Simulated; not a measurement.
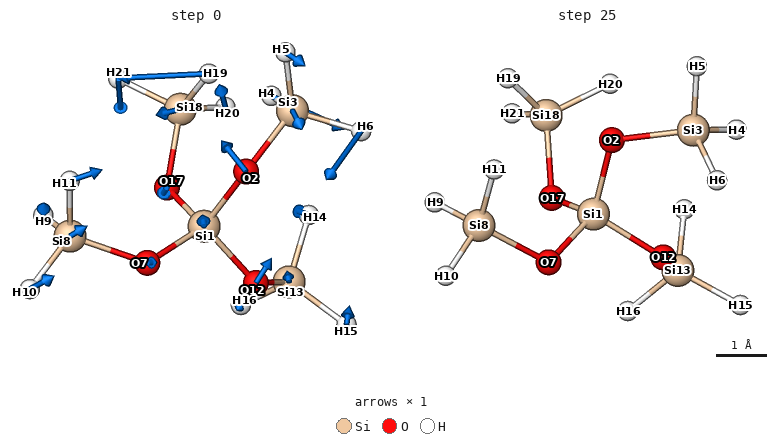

The structure of Si₅H₁₂O₄ before (left) and after (right) a relaxation, at one scale. The blue arrows give the displacements, at their true length.

A ball-and-stick model, seen at a tilt.

The run prepares the start of a later molecular dynamics calculation, from a guessed geometry.

The calculation used RKS revPBE-D4/STO-3G.

The input:
```yaml
crystal:
  periodic: [false, false, false]
  atoms:
    - { symbol: Si, position_ang: [0.0, 0.0, 0.0] }
    - { symbol: O, position_ang: [0.0, 0.0, 1.68] }
    - { symbol: Si, position_ang: [-1.3147, -0.4067, 2.6436] }
    - { symbol: H, position_ang: [-2.239, -1.2403, 1.8804] }
    - { symbol: H, position_ang: [-0.8506, -1.1432, 3.8157] }
    - { symbol: H, position_ang: [-1.9987, 0.8095, 3.0733] }
    - { symbol: O, position_ang: [1.5842, 0.0, -0.5594] }
    - { symbol: Si, position_ang: [2.4906, -1.3762, -0.8866] }
    - { symbol: H, position_ang: [1.6598, -2.3521, -1.5857] }
    - { symbol: H, position_ang: [3.6318, -1.0202, -1.7249] }
    - { symbol: H, position_ang: [2.9691, -1.9538, 0.366] }
    - { symbol: O, position_ang: [-0.7913, 1.3709, -0.5594] }
    - { symbol: Si, position_ang: [-2.4002, 1.4263, -1.0396] }
    - { symbol: H, position_ang: [-3.2124, 0.6421, -0.1138] }
    - { symbol: H, position_ang: [-2.862, 2.8114, -1.0378] }
    - { symbol: H, position_ang: [-2.5267, 0.8736, -2.385] }
    - { symbol: O, position_ang: [-0.7913, -1.3709, -0.5594] }
    - { symbol: Si, position_ang: [-1.673, -2.4329, 0.3983] }
    - { symbol: H, position_ang: [-1.2634, -2.287, 1.792] }
    - { symbol: H, position_ang: [-3.0964, -2.1323, 0.2761] }
    - { symbol: H, position_ang: [-1.4264, -3.8036, -0.0398] }
basis:
  gaussian: { orbitals: STO-3G }
hamiltonian:
  xc: revpbe
  dispersion: d4
relax:
  f_tol: 0.02
  max_steps: 40
output:
  orbitals: {}
```

Launched with:
```bash
dft run input.yaml --threads 1 --pin off --max-ram 2048MiB --backend cpu --events-out ev --progress --plain --runs-dir out
```

Question: What changed between the two?

Answer: The energy falls by 60.8 kcal/mol in 24 accepted moves (25 points after the start). The largest force component goes from 3.1 to 0.017 eV/Å. The line search rejected the trial step at point 8 of the run, counted from 0. The forces were under the threshold at step 19 (counted from 0), but the run went on from there. The largest move after the best rigid fit is that of H19, 1.96 Å. Largest moves by element: H 1.96 Å, O 0.97 Å, Si 0.69 Å. Near-neighbour distances that change, for instance: Si3–H19 2.065 → 4.399 Å, H4–Si18 1.985 → 4.283 Å, Si3–Si18 3.046 → 4.226 Å, O12–Si13 1.680 → 1.726 Å. Among the angles between lasting bonds that change: Si1–O17–Si18 125.0° → 114.0°, Si1–O2–Si3 125.0° → 114.7°, O17–Si18–H21 109.5° → 104.6°. Among other motions, groups turn about Si1–O2 by about 85°, O17–Si18 by about 40°, O2–Si3 by about 40°. The run took 4.1 min on 1 thread of Arm Neoverse V2, on a shared host, peak memory 0.16 GiB.

Limits of the set-up: STO-3G is a minimal basis, so the numbers are rough.
